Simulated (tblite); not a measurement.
**C$_{6}$H$_{10}$AlNO: saddle-point search**

C$_{6}$H$_{10}$AlNO, computed with GFN2-xTB saddle search (eigenvector following) and harmonic vibrations, gas phase (tblite 0.8.0).

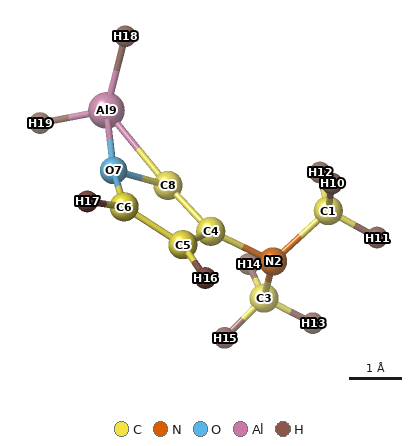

**Figure 1.** The starting structure (ball-and-stick view, seen at an oblique angle; atoms are numbered from 1 in the order of the input). Sticks mark near contacts. Bond lengths as drawn: Al–C 1.95 Å, Al–H 1.54 to 1.55 Å, Al–O 1.89 Å, C–C 1.35 to 1.43 Å, C–H 1.07 to 1.10 Å, C–N 1.42 to 1.45 Å and C–O 1.34 to 1.43 Å.

**Key numbers**

```tsv
quantity	value
outcome	converged
total energy	−707.2827 eV
point group	Cs
hardware	1 CPU thread, shared host
wall time	4.3 s
peak memory	0.2 GiB
```

**The input**
```
{"job": {"xc": "GFN2-xTB", "basis": "xTB", "kind": "saddle"}, "charge": 0, "multiplicity": 1}
C     -1.931812     0.452033    -1.032690
N     -1.455777    -0.114805     0.216469
C     -1.704436     0.766871     1.341773
C     -0.096650    -0.505095     0.121512
C      0.322380    -1.867491     0.086031
C      1.672121    -1.865773    -0.026768
O      2.125618    -0.602930    -0.072792
C      1.018439     0.290554     0.029247
Al     2.720011     1.159675    -0.382870
H     -1.692876    -0.230146    -1.846892
H     -3.014228     0.565651    -0.975663
H     -1.480202     1.431526    -1.249363
H     -2.775268     0.961701     1.396541
H     -1.171934     1.725065     1.260876
H     -1.392317     0.266050     2.257094
H     -0.327129    -2.718444     0.127202
H      2.389442    -2.663512    -0.085593
H      3.105487     1.294314    -1.875637
H      3.689130     1.654756     0.711522
```

The first line tells a small driver script what to run in tblite; the rest is the geometry in Å.

Launch command:
```bash
OMP_NUM_THREADS=1 python <driver script> task.json out
```

**The program's output**
```
step      E/eV     max force
  0    -707.27082   0.0397
  1    -707.27942   0.0807
  2    -707.27510   0.0308
  3    -707.27930   0.0332
  4    -707.28195   0.0548
  5    -707.28267   0.0158
  6    -707.28275   0.0000
lowest wavenumbers (cm-1): -69.9 107.5 128.5 155.1 214.0 217.3
```

**Trajectory as extended XYZ (Å, eV, eV/Å), 7 frames, from step=0 to step=6**
```
19
Properties=species:S:1:pos:R:3:forces:R:3 step=0 energy=-707.27082
C    -1.9318    0.4520   -1.0327   -0.0060  -0.0030  -0.0020
N    -1.4558   -0.1148    0.2165   -0.0050  -0.0030   0.0000
C    -1.7044    0.7669    1.3418    0.0060   0.0000  -0.0030
C    -0.0966   -0.5051    0.1215    0.0090   0.0090  -0.0080
C     0.3224   -1.8675    0.0860   -0.0340  -0.0090   0.0110
C     1.6721   -1.8658   -0.0268    0.0310  -0.0070  -0.0140
O     2.1256   -0.6029   -0.0728    0.0000   0.0020  -0.0150
C     1.0184    0.2906    0.0292   -0.0070  -0.0060  -0.0210
Al    2.7200    1.1597   -0.3829    0.0040   0.0020  -0.0020
H    -1.6929   -0.2301   -1.8469   -0.0110  -0.0070   0.0020
H    -3.0142    0.5657   -0.9757   -0.0050   0.0050   0.0070
H    -1.4802    1.4315   -1.2494    0.0040  -0.0060  -0.0110
H    -2.7753    0.9617    1.3965    0.0030  -0.0040   0.0070
H    -1.1719    1.7251    1.2609   -0.0030   0.0050  -0.0060
H    -1.3923    0.2661    2.2571    0.0110   0.0110  -0.0020
H    -0.3271   -2.7184    0.1272    0.0090  -0.0010   0.0280
H     2.3894   -2.6635   -0.0856   -0.0080   0.0100  -0.0040
H     3.1055    1.2943   -1.8756    0.0190   0.0250   0.0080
H     3.6891    1.6548    0.7115   -0.0180  -0.0250   0.0250
19
Properties=species:S:1:pos:R:3:forces:R:3 step=1 energy=-707.27942
C    -1.9397    0.4756   -1.0391   -0.0100  -0.0050  -0.0040
N    -1.4615   -0.1185    0.1968    0.0030   0.0080  -0.0030
C    -1.7017    0.7424    1.3406   -0.0020  -0.0050   0.0030
C    -0.1016   -0.5078    0.0941    0.0330   0.0030  -0.0080
C     0.3253   -1.8692    0.1230   -0.0230   0.0220   0.0030
C     1.6736   -1.8645   -0.0140    0.0150   0.0370  -0.0080
O     2.1179   -0.6012   -0.1296   -0.0160  -0.0580  -0.0010
C     1.0066    0.2897   -0.0594   -0.0400  -0.0700  -0.0040
Al    2.7226    1.1609   -0.4094    0.0120   0.0010  -0.0010
H    -1.7340   -0.2069   -1.8629   -0.0100   0.0110   0.0130
H    -3.0178    0.6196   -0.9630    0.0160  -0.0020   0.0040
H    -1.4639    1.4440   -1.2547   -0.0050  -0.0130  -0.0050
H    -2.7747    0.9183    1.4218    0.0180  -0.0060   0.0010
H    -1.1870    1.7110    1.2615   -0.0030  -0.0050  -0.0010
H    -1.3607    0.2351    2.2424    0.0010   0.0130  -0.0150
H    -0.3168   -2.7227    0.2266    0.0400   0.0560   0.0070
H     2.3948   -2.6604   -0.0455   -0.0070   0.0210  -0.0010
H     3.1843    1.3257   -1.8782    0.0030   0.0100   0.0300
H     3.6343    1.6291    0.7490   -0.0250  -0.0190  -0.0110
19
Properties=species:S:1:pos:R:3:forces:R:3 step=2 energy=-707.27510
C    -1.9291    0.4608   -1.0347   -0.0060   0.0010  -0.0030
N    -1.4581   -0.1168    0.2114   -0.0040  -0.0030  -0.0010
C    -1.7056    0.7583    1.3421    0.0050   0.0030  -0.0020
C    -0.0989   -0.5078    0.1149   -0.0020   0.0060  -0.0060
C     0.3232   -1.8691    0.1008   -0.0130  -0.0120   0.0070
C     1.6721   -1.8661   -0.0254    0.0140  -0.0130  -0.0060
O     2.1218   -0.6037   -0.0964    0.0020   0.0160  -0.0130
C     1.0131    0.2881   -0.0021    0.0040   0.0140  -0.0190
Al    2.7174    1.1607   -0.3930    0.0010   0.0020   0.0000
H    -1.7093   -0.2267   -1.8498   -0.0110  -0.0050  -0.0010
H    -3.0084    0.5976   -0.9713   -0.0040   0.0020   0.0050
H    -1.4577    1.4304   -1.2544   -0.0030  -0.0060  -0.0070
H    -2.7782    0.9397    1.4088    0.0030  -0.0010   0.0050
H    -1.1858    1.7234    1.2585    0.0000   0.0030  -0.0050
H    -1.3778    0.2596    2.2529    0.0100   0.0050   0.0000
H    -0.3226   -2.7207    0.1669   -0.0030  -0.0130   0.0210
H     2.3906   -2.6627   -0.0787   -0.0020   0.0000   0.0000
H     3.1313    1.3071   -1.8759    0.0170   0.0200   0.0010
H     3.6619    1.6480    0.7255   -0.0070  -0.0180   0.0240
19
Properties=species:S:1:pos:R:3:forces:R:3 step=3 energy=-707.27930
C    -1.9332    0.4745   -1.0385   -0.0080  -0.0020  -0.0030
N    -1.4611   -0.1187    0.2000    0.0000   0.0030  -0.0020
C    -1.7046    0.7443    1.3414    0.0010  -0.0010   0.0010
C    -0.1015   -0.5091    0.0995    0.0130   0.0020  -0.0060
C     0.3250   -1.8699    0.1217   -0.0110   0.0080   0.0030
C     1.6730   -1.8654   -0.0174    0.0080   0.0150  -0.0040
O     2.1177   -0.6029   -0.1275   -0.0070  -0.0230  -0.0050
C     1.0066    0.2876   -0.0514   -0.0170  -0.0270  -0.0090
Al    2.7188    1.1611   -0.4081    0.0060   0.0010   0.0000
H    -1.7323   -0.2127   -1.8592   -0.0090   0.0040   0.0050
H    -3.0096    0.6285   -0.9644    0.0040  -0.0020   0.0040
H    -1.4483    1.4375   -1.2573   -0.0060  -0.0060  -0.0040
H    -2.7784    0.9137    1.4233    0.0110  -0.0020   0.0020
H    -1.1959    1.7156    1.2589    0.0000  -0.0030  -0.0020
H    -1.3597    0.2421    2.2443    0.0040   0.0060  -0.0080
H    -0.3166   -2.7226    0.2225    0.0170   0.0230   0.0100
H     2.3938   -2.6611   -0.0550   -0.0020   0.0080   0.0020
H     3.1734    1.3253   -1.8778    0.0090   0.0120   0.0140
H     3.6327    1.6322    0.7450   -0.0130  -0.0150   0.0040
19
Properties=species:S:1:pos:R:3:forces:R:3 step=4 energy=-707.28195
C    -1.9462    0.4872   -1.0426   -0.0010  -0.0110   0.0030
N    -1.4631   -0.1193    0.1850    0.0030   0.0030   0.0000
C    -1.6975    0.7304    1.3387    0.0000  -0.0080  -0.0010
C    -0.1035   -0.5088    0.0772    0.0190  -0.0080  -0.0020
C     0.3275   -1.8676    0.1411   -0.0150   0.0230   0.0000
C     1.6746   -1.8636   -0.0067    0.0100   0.0290  -0.0030
O     2.1146   -0.6032   -0.1587   -0.0070  -0.0410   0.0000
C     1.0011    0.2863   -0.1072   -0.0200  -0.0510   0.0000
Al    2.7229    1.1598   -0.4217    0.0090  -0.0010  -0.0010
H    -1.7598   -0.1942   -1.8715   -0.0030   0.0020   0.0060
H    -3.0207    0.6453   -0.9531   -0.0040  -0.0010   0.0030
H    -1.4607    1.4494   -1.2602    0.0030   0.0080  -0.0030
H    -2.7707    0.8947    1.4355    0.0060  -0.0020   0.0000
H    -1.1935    1.7044    1.2599    0.0020   0.0010  -0.0010
H    -1.3391    0.2209    2.2321    0.0000   0.0040  -0.0090
H    -0.3101   -2.7190    0.2778    0.0250   0.0410  -0.0010
H     2.3978   -2.6583   -0.0217   -0.0080   0.0200   0.0000
H     3.2255    1.3452   -1.8737   -0.0030   0.0010   0.0260
H     3.6008    1.6105    0.7696   -0.0170  -0.0090  -0.0150
19
Properties=species:S:1:pos:R:3:forces:R:3 step=5 energy=-707.28267
C    -1.9554    0.4955   -1.0446   -0.0030  -0.0050  -0.0010
N    -1.4636   -0.1197    0.1751   -0.0030   0.0030   0.0000
C    -1.6901    0.7214    1.3365   -0.0050  -0.0040   0.0060
C    -0.1046   -0.5092    0.0619    0.0010  -0.0060   0.0010
C     0.3285   -1.8653    0.1486   -0.0060   0.0090   0.0000
C     1.6754   -1.8625   -0.0008    0.0040   0.0060   0.0010
O     2.1133   -0.6053   -0.1739    0.0030  -0.0040  -0.0030
C     0.9984    0.2831   -0.1383    0.0030  -0.0120  -0.0040
Al    2.7237    1.1581   -0.4270    0.0040   0.0000  -0.0030
H    -1.7822   -0.1837   -1.8784   -0.0010   0.0080   0.0110
H    -3.0285    0.6590   -0.9423    0.0130  -0.0040  -0.0010
H    -1.4673    1.4565   -1.2632   -0.0020  -0.0030   0.0000
H    -2.7633    0.8791    1.4472    0.0150  -0.0020  -0.0020
H    -1.1920    1.6988    1.2573   -0.0020  -0.0040   0.0030
H    -1.3178    0.2088    2.2227   -0.0060   0.0080  -0.0120
H    -0.3073   -2.7136    0.3024    0.0020   0.0060   0.0010
H     2.4000   -2.6558   -0.0018   -0.0050   0.0090  -0.0010
H     3.2629    1.3398   -1.8652   -0.0050  -0.0010   0.0150
H     3.5697    1.6151    0.7838   -0.0070  -0.0040  -0.0080
19
Properties=species:S:1:pos:R:3:forces:R:3 step=6 energy=-707.28275
C    -1.9569    0.4907   -1.0434    0.0000   0.0000   0.0000
N    -1.4633   -0.1196    0.1777    0.0000   0.0000   0.0000
C    -1.6872    0.7263    1.3360    0.0000   0.0000   0.0000
C    -0.1047   -0.5098    0.0623    0.0000   0.0000   0.0000
C     0.3282   -1.8655    0.1472    0.0000   0.0000   0.0000
C     1.6747   -1.8630   -0.0056    0.0000   0.0000   0.0000
O     2.1127   -0.6062   -0.1793    0.0000   0.0000   0.0000
C     0.9980    0.2820   -0.1407    0.0000   0.0000   0.0000
Al    2.7228    1.1586   -0.4230    0.0000   0.0000   0.0000
H    -1.7816   -0.1899   -1.8751    0.0000   0.0000   0.0000
H    -3.0300    0.6514   -0.9417    0.0000   0.0000   0.0000
H    -1.4714    1.4524   -1.2647    0.0000   0.0000   0.0000
H    -2.7595    0.8875    1.4457    0.0000   0.0000   0.0000
H    -1.1862    1.7019    1.2536    0.0000   0.0000   0.0000
H    -1.3169    0.2160    2.2237    0.0000   0.0000   0.0000
H    -0.3075   -2.7135    0.3029    0.0000   0.0000   0.0000
H     2.3990   -2.6562   -0.0093    0.0000   0.0000   0.0000
H     3.2647    1.3474   -1.8578    0.0000   0.0000   0.0000
H     3.5651    1.6096    0.7915    0.0000   0.0000   0.0000
```

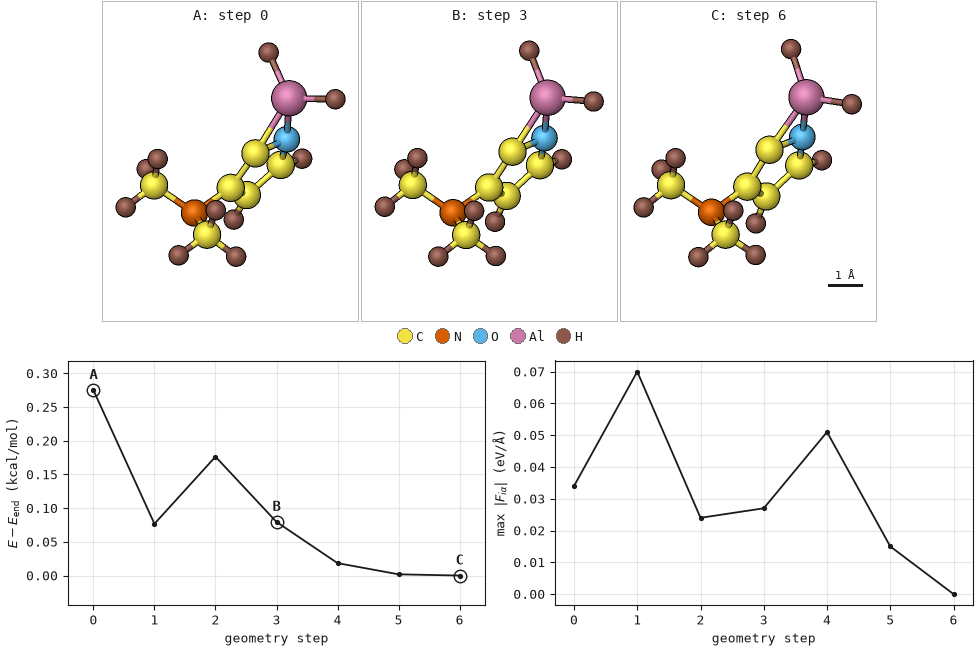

**Figure 2.** Frames of the saddle-point search (ball-and-stick view, seen at an oblique angle) above the curves, on which the letters mark them (steps are counted from 0).

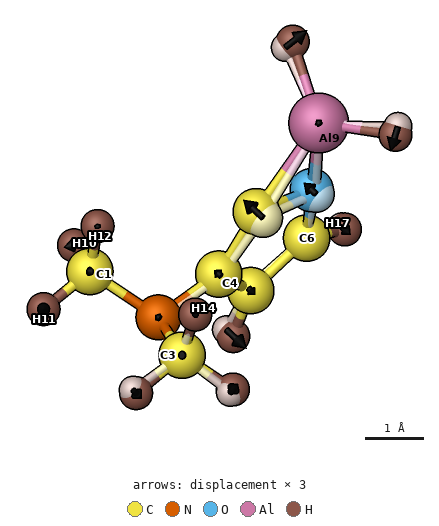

**Figure 3.** Start (faint) and end (solid) with the displacements as black arrows, magnified 3 times (ball-and-stick view, seen at an oblique angle). The two geometries are laid on each other by the best rigid fit. The largest move after the best rigid fit is that of H16, 0.18 Å. By element the largest moves are H 0.18 Å, C 0.17 Å, O 0.11 Å, Al 0.04 Å, N 0.04 Å. Among the angles that change: C6–O7–Al9 172.4° → 179.9°, C4–C8–Al9 168.2° → 171.4°, C8–Al9–H19 122.7° → 119.9°. After 6 geometry steps the energy has fallen by 0.28 kcal/mol. The largest force component goes from 0.034 to under 0.0001 eV/Å. (Atoms are counted from 1 in the order of the input.)

Hardware: one thread of Arm Neoverse V2. The machine was shared with other jobs.
